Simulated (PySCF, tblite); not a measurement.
# C6H9AsOSi: geometry, infrared bands and NMR shifts

Wanted: the infrared bands and NMR shifts of C6H9AsOSi (`C#CC#CC[Si@H]([AsH2])OC`), by calculation.

Programs: tblite 0.8.0 and PySCF 2.14.0, with density-fitted response routines of our own. Each step states its level of theory. These are calculated values for one molecule in the gas phase, unless marked as measured. Atoms are numbered from 0 throughout.

### Step 1. The molecule as given

18 atoms, charge 0, multiplicity 1; geometry from: force field or distance geometry start.

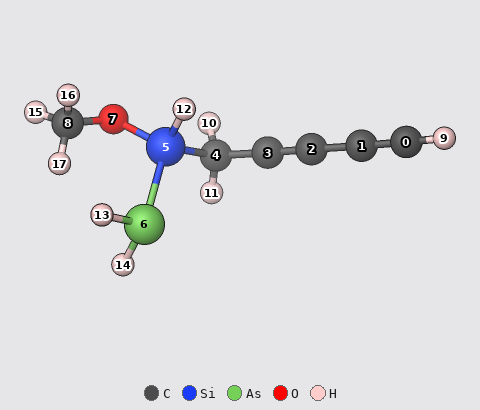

As it starts; carbon dark grey, silicon blue, arsenic green, oxygen red, hydrogen pink, atoms numbered; sticks join atoms by distance.

### Step 2. Geometry optimisation with GFN2-xTB

The job: settings as JSON, then the geometry in Å.

```
{"job": {"kind": "relax", "xc": "GFN2-xTB", "basis": "xTB"}, "charge": 0, "multiplicity": 1}
C      5.374500    -0.832200     1.153100
C      4.201000    -0.451100     1.018800
C      2.879100    -0.006600     0.899100
C      1.726400     0.393000     0.788900
C      0.350900     0.875800     0.695100
Si    -0.735200    -0.457100    -0.027000
As    -0.752900    -0.407500    -2.338100
O     -2.291600    -0.176500     0.647100
C     -3.304400    -0.814300    -0.045200
H      6.364300    -1.152400     1.285300
H     -0.080800     1.103500     1.704500
H      0.321800     1.819800     0.113300
H     -0.279100    -1.785600     0.437700
H     -1.684900    -1.520700    -2.881000
H     -1.271900     0.966400    -2.871100
H     -4.267000    -0.352300     0.347600
H     -3.279300    -1.894800     0.176600
H     -3.279500    -0.565800    -1.116400
```

The run is started by

```
OMP_NUM_THREADS=1 python probes_run.py task.json out
```

The driver reads the jobs from task.json and runs them one after another.

Standard output:

```text
step      E/eV     max force
  0    -692.88849    3.706
  1    -693.04310    6.981
  2    -693.32630    1.615
  3    -693.47219    1.304
  4    -693.68238    1.185
  5    -693.73046    3.114
  6    -693.81046    0.950
  7    -693.84865    0.739
  8    -693.88562    0.494
  9    -693.89946    0.394
 10    -693.91844    0.305
 11    -693.93078    0.287
 12    -693.94410    0.299
 13    -693.95577    0.246
 14    -693.96553    0.289
 15    -693.97297    0.229
 16    -693.97913    0.192
 17    -693.98344    0.156
 18    -693.98587    0.103
 19    -693.98721    0.078
 20    -693.98818    0.074
 21    -693.98901    0.069
 22    -693.98963    0.053
 23    -693.99002    0.047
 24    -693.99030    0.040
 25    -693.99058    0.043
 26    -693.99087    0.040
 27    -693.99116    0.041
 28    -693.99147    0.040
 29    -693.99178    0.050
 30    -693.99207    0.044
 31    -693.99231    0.037
 32    -693.99252    0.040
 33    -693.99273    0.040
 34    -693.99293    0.043
 35    -693.99312    0.034
 36    -693.99328    0.026
 37    -693.99342    0.028
 38    -693.99354    0.031
 39    -693.99363    0.032
 40    -693.99372    0.024
 41    -693.99385    0.032
 42    -693.99404    0.042
 43    -693.99428    0.039
 44    -693.99447    0.037
 45    -693.99460    0.027
 46    -693.99472    0.028
 47    -693.99487    0.037
 48    -693.99507    0.043
 49    -693.99525    0.037
 50    -693.99538    0.024
 51    -693.99550    0.025
 52    -693.99562    0.033
 53    -693.99575    0.032
 54    -693.99588    0.025
 55    -693.99601    0.034
 56    -693.99619    0.039
 57    -693.99642    0.039
 58    -693.99667    0.039
 59    -693.99688    0.032
 60    -693.99706    0.032
 61    -693.99728    0.037
 62    -693.99757    0.047
 63    -693.99802    0.064
 64    -693.99855    0.067
 65    -693.99901    0.045
 66    -693.99932    0.035
 67    -693.99949    0.029
 68    -693.99967    0.035
 69    -693.99990    0.059
 70    -694.00018    0.055
 71    -694.00051    0.045
 72    -694.00087    0.042
 73    -694.00110    0.044
 74    -694.00164    0.049
 75    -694.00204    0.041
 76    -694.00235    0.030
 77    -694.00256    0.029
 78    -694.00276    0.030
 79    -694.00295    0.033
 80    -694.00312    0.034
 81    -694.00328    0.032
 82    -694.00346    0.037
 83    -694.00363    0.047
 84    -694.00378    0.035
 85    -694.00390    0.022
 86    -694.00399    0.026
 87    -694.00409    0.031
 88    -694.00426    0.038
 89    -694.00442    0.041
 90    -694.00457    0.039
 91    -694.00470    0.031
 92    -694.00483    0.033
 93    -694.00498    0.034
 94    -694.00514    0.036
 95    -694.00528    0.032
 96    -694.00538    0.029
 97    -694.00548    0.025
 98    -694.00561    0.035
 99    -694.00580    0.042
100    -694.00600    0.035
101    -694.00619    0.038
102    -694.00639    0.037
103    -694.00666    0.043
104    -694.00703    0.057
105    -694.00729    0.128
106    -694.00753    0.112
107    -694.00770    0.037
108    -694.00779    0.095
109    -694.00794    0.068
110    -694.00815    0.062
111    -694.00847    0.209
112    -694.00890    0.063
113    -694.00921    0.046
114    -694.00965    0.090
115    -694.01014    0.101
116    -694.01060    0.043
117    -694.01072    0.051
118    -694.01097    0.038
119    -694.01112    0.041
120    -694.01144    0.053
121    -694.01175    0.054
122    -694.01231    0.075
123    -694.01306    0.042
124    -694.01256    0.234
125    -694.01386    0.053
126    -694.01414    0.033
127    -694.01433    0.074
128    -694.01457    0.033
129    -694.01472    0.039
130    -694.01549    0.095
131    -694.01600    0.059
132    -694.01701    0.103
133    -694.01799    0.184
134    -694.01987    0.116
135    -694.02146    0.096
136    -694.02231    0.121
137    -694.02387    0.202
138    -694.02525    0.072
139    -694.02714    0.096
140    -694.02931    0.120
141    -694.03079    0.161
142    -694.02984    0.174
143    -694.03393    0.111
144    -694.03506    0.124
145    -694.03806    0.171
146    -694.04086    0.164
147    -694.04338    0.200
148    -694.03712    0.424
149    -694.04437    0.428
150    -694.04522    0.245
151    -694.04702    0.075
152    -694.04817    0.153
153    -694.04983    0.241
154    -694.05228    0.156
155    -694.05510    0.148
156    -694.05607    0.107
157    -694.05703    0.229
158    -694.05883    0.150
159    -694.06032    0.100
160    -694.06098    0.084
161    -694.06191    0.102
162    -694.06276    0.090
163    -694.06350    0.095
164    -694.06413    0.076
165    -694.06448    0.045
166    -694.06461    0.090
167    -694.06496    0.043
168    -694.06514    0.023
169    -694.06541    0.026
170    -694.06565    0.038
171    -694.06596    0.040
172    -694.06634    0.046
173    -694.06678    0.067
174    -694.06729    0.077
175    -694.06785    0.080
176    -694.06837    0.075
177    -694.06881    0.072
178    -694.06929    0.059
179    -694.06995    0.055
180    -694.07088    0.070
181    -694.07204    0.071
182    -694.07319    0.058
183    -694.07415    0.068
184    -694.07496    0.065
185    -694.07573    0.082
186    -694.07635    0.090
187    -694.07706    0.047
188    -694.07748    0.045
189    -694.07771    0.053
190    -694.07789    0.046
191    -694.07816    0.028
192    -694.07830    0.028
193    -694.07844    0.020
194    -694.07852    0.017
195    -694.07857    0.017
196    -694.07861    0.015
197    -694.07867    0.014
198    -694.07871    0.012
199    -694.07874    0.009
```

The steps of the relaxation: (not every step is listed)

```
step  energy from step 0 (eV)  largest force (eV/Å)
   0                   0.0000                3.7056
   1                  -0.1546                6.9808
   2                  -0.4378                1.6147
   3                  -0.5837                1.3041
   4                  -0.7939                1.1850
   5                  -0.8420                3.1143
   6                  -0.9220                0.9499
   7                  -0.9602                0.7394
   8                  -0.9971                0.4941
  26                  -1.1024                0.0398
  44                  -1.1060                0.0367
  62                  -1.1091                0.0470
  80                  -1.1146                0.0335
  98                  -1.1171                0.0352
 116                  -1.1221                0.0430
 134                  -1.1314                0.1164
 152                  -1.1597                0.1530
 170                  -1.1772                0.0377
 188                  -1.1890                0.0447
 194                  -1.1900                0.0167
 195                  -1.1901                0.0168
 196                  -1.1901                0.0153
 197                  -1.1902                0.0136
 198                  -1.1902                0.0122
 199                  -1.1902                0.0094
```

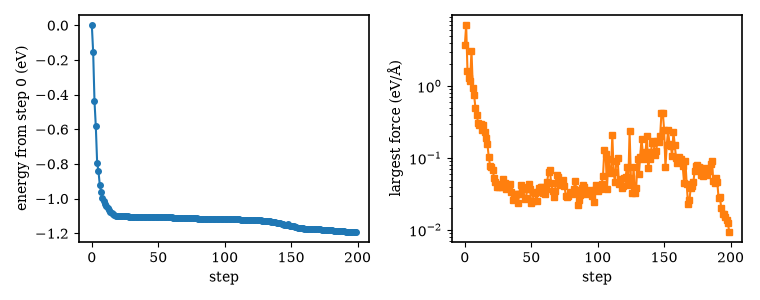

Energy and force, step by step.

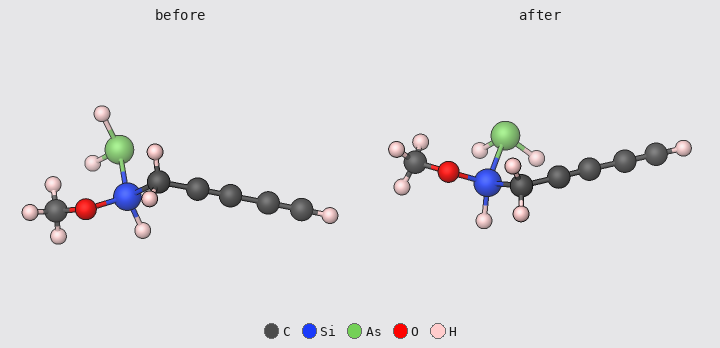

The geometry before (left) and after (right).

Distances of close pairs at the start and the end, largest changes first:

```
   bond  before (Å)  after (Å)  change (Å)
 Si5–O7       1.719      1.634      -0.086
As6–H13       1.550      1.492      -0.058
As6–H14       1.562      1.507      -0.055
 C4–Si5       1.865      1.916      +0.052
 C8–H15       1.138      1.090      -0.048
  C1–C2       1.400      1.359      -0.041
  C0–C1       1.241      1.205      -0.037
 C4–H10       1.121      1.090      -0.031
```

The end geometry stands in the next job.

### Step 3. Infrared spectrum with GFN2-xTB

The job: settings as JSON, then the geometry in Å.

```
{"job": {"kind": "ir", "xc": "GFN2-xTB", "basis": "xTB"}, "charge": 0, "multiplicity": 1}
C      5.110038    -0.268108     0.052374
C      3.954817    -0.130931     0.364841
C      2.650078     0.015117     0.715254
C      1.512067     0.170184     1.093338
C      0.136091     0.307474     1.462280
Si    -0.966858    -0.646355     0.218753
As    -0.080836    -0.565644    -1.936118
O     -2.352410     0.214367     0.307331
C     -3.456356     0.032990    -0.519163
H      6.116556    -0.383677    -0.215124
H     -0.008378    -0.078611     2.471486
H     -0.138302     1.364083     1.468716
H     -1.208176    -2.002809     0.760799
H      0.969751    -1.579048    -1.627319
H     -0.983402    -1.675404    -2.410892
H     -4.113489     0.895956    -0.410678
H     -4.000984    -0.872162    -0.238532
H     -3.148966    -0.055864    -1.569003
```

Standard output:

```text
mode    cm-1     km/mol
  1      -8.1      0.03
  2      36.9      0.11
  3      70.8      2.63
  4      92.7      0.16
  5     106.2      0.19
  6     120.6      1.48
  7     131.5      0.20
  8     140.7      4.22
  9     167.4      0.47
 10     195.3     10.73
 11     262.6      0.73
 12     281.4      8.84
 13     355.9      7.74
 14     361.7      2.06
 15     370.3      3.69
 16     376.3      6.68
 17     603.5     49.05
 18     623.5      9.47
 19     631.0     13.71
 20     633.4     54.70
 21     656.0     77.42
 22     685.6    106.60
 23     705.8     67.75
 24     741.9    203.15
 25     758.1     35.22
 26     782.4    161.42
 27    1019.5    154.17
 28    1091.7      1.85
 29    1124.0    167.34
 30    1134.5     12.96
 31    1153.0     93.87
 32    1164.2      4.81
 33    1239.2     62.80
 34    1417.8      0.83
 35    1427.2      5.49
 36    1477.3      2.70
 37    1485.4      2.93
 38    1878.6    696.15
 39    1983.9    510.94
 40    2089.9    396.85
 41    2217.7      2.43
 42    2339.2    147.19
 43    2889.7     51.85
 44    2951.1     40.75
 45    2956.9     25.77
 46    2975.8     34.33
 47    2995.9     23.42
 48    3407.5      7.78
```

The strongest bands and the atoms that carry them (share of the mass-weighted mode):

| cm⁻¹ | km/mol | atoms |
| --- | --- | --- |
| 742 | 203.2 | H10 18 %, C4 17 %, Si5 16 %, H12 14 % |
| 782 | 161.4 | Si5 35 %, O7 15 %, C4 13 % |
| 1020 | 154.2 | H14 50 %, H13 49 % |
| 1124 | 167.3 | O7 38 %, C8 34 %, H17 17 % |
| 1879 | 696.1 | H14 98 % |
| 1984 | 510.9 | H13 98 % |
| 2090 | 396.9 | H12 96 % |
| 2339 | 147.2 | C2 47 %, C3 40 % |

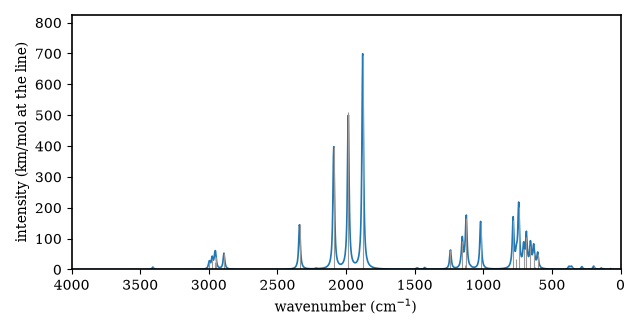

The infrared spectrum from these modes, unscaled. Lines are broadened to a width of 14 cm⁻¹ (Lorentzian).

### Step 4. Nuclear shieldings: PBE0/pcSseg-1

The job, as its differences from that of step 3:

```diff
@@ -1,2 +1,2 @@
-{"job": {"kind": "ir", "xc": "GFN2-xTB", "basis": "xTB"}, "charge": 0, "multiplicity": 1}
+{"job": {"kind": "nmr", "xc": "PBE0", "basis": "pcSseg-1"}, "charge": 0, "multiplicity": 1}
 C      5.110038    -0.268108     0.052374
```

Level: GIAO PBE0/pcSseg-1 NMR shielding, non-relativistic, gas phase.

Standard output:

```text
coarse grid: 72256 points
cycle   1  E = -2833.3956570387  dE =  4.439e-01  |g| = 9.724e-01  |ddm| = 4.395e+00
cycle   2  E = -2833.2721439927  dE =  1.235e-01  |g| = 1.178e+00  |ddm| = 1.997e+00
cycle   3  E = -2833.4965158232  dE = -2.244e-01  |g| = 2.787e-01  |ddm| = 1.575e+00
cycle   4  E = -2833.5096896503  dE = -1.317e-02  |g| = 6.681e-02  |ddm| = 2.876e-01
cycle   5  E = -2833.5099670790  dE = -2.774e-04  |g| = 4.926e-02  |ddm| = 8.646e-02
cycle   6  E = -2833.5105969993  dE = -6.299e-04  |g| = 7.687e-03  |ddm| = 4.384e-02
cycle   7  E = -2833.5106103450  dE = -1.335e-05  |g| = 1.833e-03  |ddm| = 9.178e-03
cycle   8  E = -2833.5106109181  dE = -5.731e-07  |g| = 1.125e-03  |ddm| = 2.710e-03
final grid: 151808 points
cycle   9  E = -2833.5107062857  dE =  1.370e-06  |g| = 2.583e-03  |ddm| = 4.141e-03
cycle  10  E = -2833.5106982553  dE =  8.030e-06  |g| = 6.035e-03  |ddm| = 6.713e-03
cycle  11  E = -2833.5107080829  dE = -9.828e-06  |g| = 1.145e-04  |ddm| = 4.659e-03
cycle  12  E = -2833.5107080863  dE = -3.348e-09  |g| = 5.006e-05  |ddm| = 1.649e-04
cycle  13  E = -2833.5107080869  dE = -5.971e-10  |g| = 9.062e-06  |ddm| = 4.572e-05
converged SCF energy = -2833.5107080869

GIAO shielding tensors (ppm)
atom      isotropic    diamagn.    paramagn.     s11        s22        s33       span
  0 C      116.490     262.619    -146.129     38.441     41.350    269.679    231.238
  1 C      112.537     248.588    -136.052     22.496     24.174    290.941    268.445
  2 C      112.977     245.992    -133.014     36.008     40.013    262.910    226.902
  3 C      107.356     261.181    -153.825      6.680     19.669    295.719    289.039
  4 C      177.539     257.617     -80.079    159.643    176.194    196.779     37.137
  5 Si     332.081     880.018    -547.937    264.432    344.998    386.812    122.380
  6 As    1991.830    2880.182    -888.352   1892.614   1992.615   2090.260    197.645
  7 O      316.735     399.071     -82.336    251.615    346.570    352.020    100.405
  8 C      132.579     241.019    -108.440    105.899    108.174    183.664     77.765
  9 H       30.599      34.266      -3.667     24.942     25.132     41.723     16.781
 10 H       29.323      28.678       0.645     23.728     28.014     36.227     12.499
 11 H       29.642      30.866      -1.224     24.683     28.316     35.926     11.243
 12 H       25.643      29.395      -3.753     22.490     23.322     31.116      8.626
 13 H       29.872      30.945      -1.073     21.717     25.422     42.475     20.758
 14 H       29.758      29.828      -0.070     22.238     24.599     42.437     20.199
 15 H       27.698      26.698       0.999     23.203     25.103     34.786     11.583
 16 H       28.012      26.468       1.544     24.076     24.984     34.978     10.902
 17 H       28.236      28.604      -0.369     22.697     28.398     33.611     10.914
```

Run time: 89 s. Hardware: 1 thread of Intel Xeon at 2.70GHz, shared host; peak memory 0.96 GiB.

The references, computed at this level on geometries of the same kind, shield at (ppm): 1H TMS 31.72, 13C TMS 186.9, 29Si TMS 349.2, 17O H2O 336.1, 75As AsH3 1989. Their shielding less the atom's gives the shift. The references are single molecules in the gas phase, so shifts against H2O, NH3, PH3, H3PO4 or CFCl3 are not on the usual liquid scales and can be off by tens of ppm. Shifts against hydride references such as AlH4− lie on their own scale. Atoms listed in one row are averaged.

```
        atoms                                     environment  σ (ppm)  δ (ppm)
           C3                                   alkyne carbon    107.4     79.6
           C1                                   alkyne carbon    112.5     74.4
           C2                                   alkyne carbon    113.0     73.9
           C0                          terminal alkyne carbon    116.5     70.4
           C8                       methyl carbon bonded to O    132.6     54.3
           C4                propargylic sp3 CH2 bonded to Si    177.5      9.4
          H12        hydrogen on a silicon bonded to C, As, O    25.64     6.07
H15, H16, H17         hydrogen on a methyl carbon bonded to O    27.98     3.74
          H10  hydrogen on a propargylic sp3 CH2 bonded to Si    29.32     2.39
          H11  hydrogen on a propargylic sp3 CH2 bonded to Si    29.64     2.08
     H13, H14             hydrogen on an arsenic bonded to Si    29.81     1.90
           H9            hydrogen on a terminal alkyne carbon    30.60     1.12
          Si5                   silicon bonded to C, As, O, H    332.1     17.1
          As6                       arsenic bonded to Si, 2 H     1992       -3
           O7                          oxygen bonded to C, Si    316.7     19.3
```

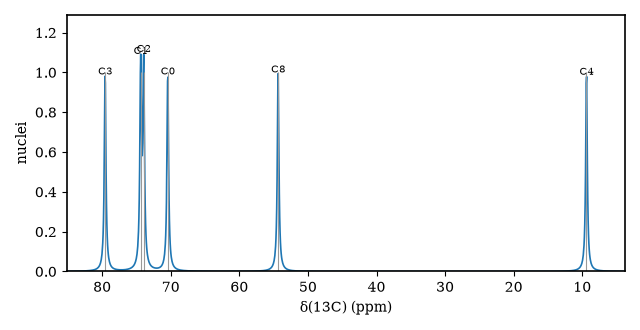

13C lines at the computed shifts, without couplings. Lines are broadened to a width of 0.28 ppm (Lorentzian).

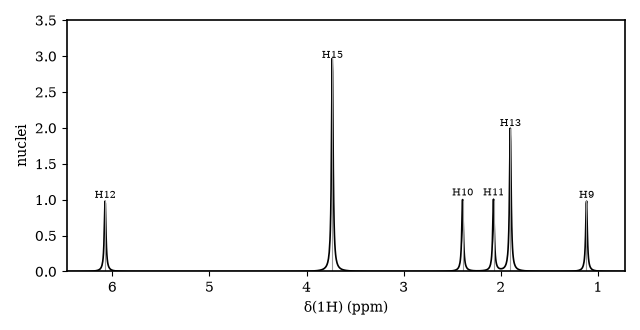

1H lines at the computed shifts, without couplings. Lines are broadened to a width of 0.02 ppm (Lorentzian).

The run also stored atomic charges by several schemes (e):

```csv
atoms,Mulliken,IAO,Hirshfeld,ESP fit
C0,-0.40,-0.21,-0.09,-0.48
C1,0.22,-0.03,-0.04,0.21
C2,0.05,-0.09,-0.06,-0.25
C3,-0.15,0.00,-0.02,0.12
C4,-0.46,-0.56,-0.14,-0.48
Si5,0.95,0.97,0.36,0.56
As6,-0.38,-0.07,0.04,-0.19
O7,-0.63,-0.64,-0.23,-0.32
C8,-0.02,-0.20,-0.03,-0.25
```

Hirshfeld charges:

C0 -0.09; C1 -0.04; C2 -0.06; C3 -0.02; C4 -0.14; Si5 0.36; As6 0.04; O7 -0.23; C8 -0.03; H9 0.10; H10 0.06; H11 0.06; H12 -0.09; H13 -0.02; H14 -0.03; H15 0.05; H16 0.04; H17 0.03

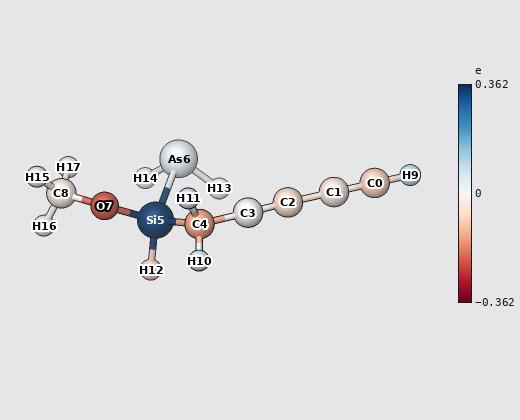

Hirshfeld charges, as colours on the atoms.

Mayer bond orders: C0–C1 2.26, C1–C2 0.98, C2–C3 2.14, C3–C4 1.18, C4–Si5 0.83, Si5–As6 0.92, Si5–O7 0.98, O7–C8 0.90.

### Step 5. What came out

| quantity | value |
| --- | --- |
| strongest single infrared mode (GFN2-xTB) | 1879 cm⁻¹, 696 km/mol |
| zero-point energy (GFN2-xTB) | 74.8 kcal/mol |
| 13C shifts against TMS (PBE0/pcSseg-1) | 79.6, 74.4, 73.9, 70.4, 54.3, 9.4 ppm |
| 1H shifts against TMS (PBE0/pcSseg-1, means over atoms taken as alike) | 6.07, 3.74, 2.39, 2.08, 1.90, 1.12 ppm |
| 29Si shifts against TMS (PBE0/pcSseg-1) | 17.1 ppm |
| 75As shifts against AsH3 (PBE0/pcSseg-1) | -3 ppm |
| 17O shifts against H2O (PBE0/pcSseg-1) | 19.3 ppm |

What this shows: Over 199 steps the energy fell by 1.190 eV; of the close pairs, Si5–O7 changed most, 1.719 to 1.634 Å. The lowest mode is slightly imaginary (8i cm⁻¹), a soft motion within the noise of the Hessian, so the minimum is not strictly shown. The strongest single mode, at 1879 cm⁻¹, moves mainly H14. GFN2-xTB is a fitted tight-binding method: band positions and strengths are rough. Its intensities can rank the bands wrongly. At PBE0/pcSseg-1: The largest span, 289 ppm, is at C3, where the paramagnetic term is -154 ppm. Spin-orbit coupling is left out, which matters for shieldings and couplings at and beside the heavy atoms.
